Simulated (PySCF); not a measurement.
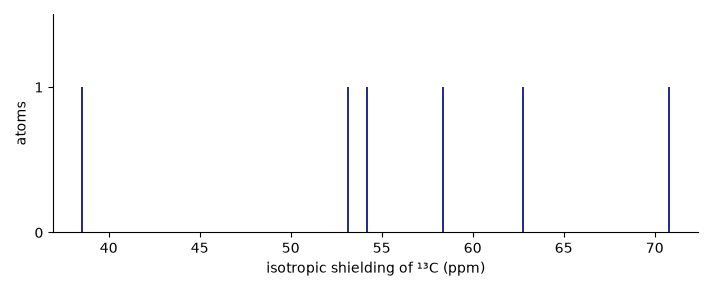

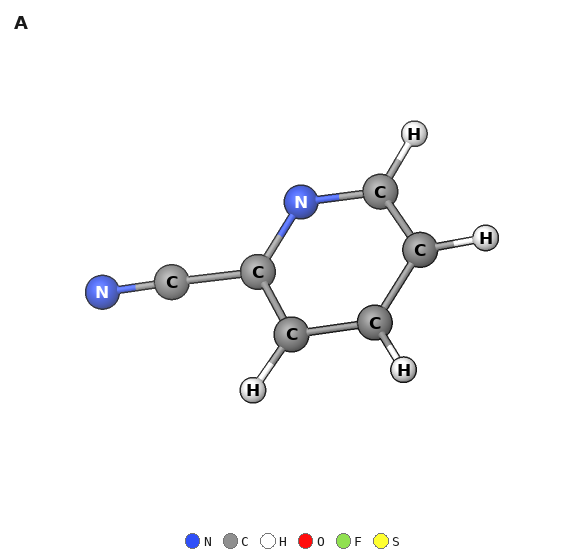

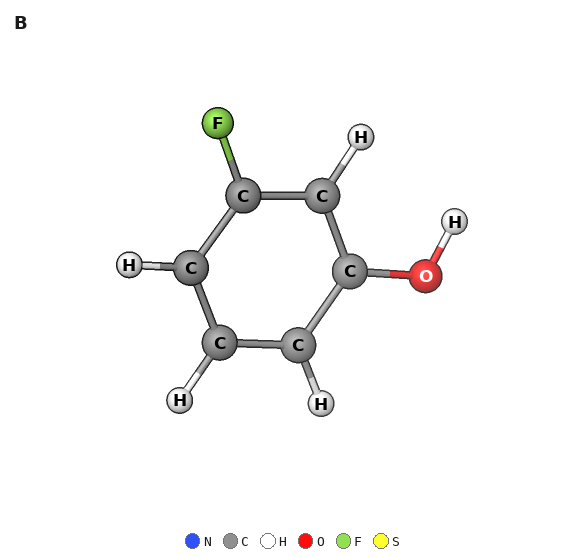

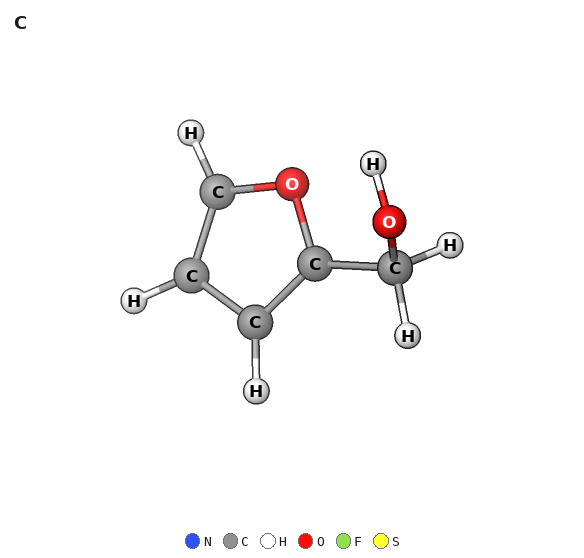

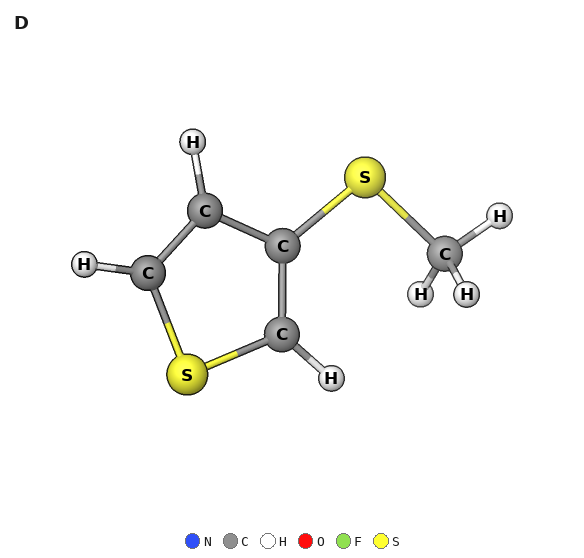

The sticks are computed shieldings of one of the molecules, for one fixed geometry (PBE0-D3(BJ)/def2-SVP) with near-equal lines merged to their mean. Low shielding means a high chemical shift. Method: GIAO KT2/pcSseg-1 NMR shielding, non-relativistic, gas phase (PySCF 2.14.0).

Question: Match the spectrum to a structure.

Answer: A, `N#Cc1ccccn1`. Its 6 C atoms give lines at 38.6, 53.1, 54.2, 58.4, 62.8, 70.8 ppm.

Timing: 4 timed runs behind this (KT2/pcSseg-1 NMR shielding; inputs of 12 to 13 atoms) took 20 to 26 s of wall time each, on one thread (processor not recorded).
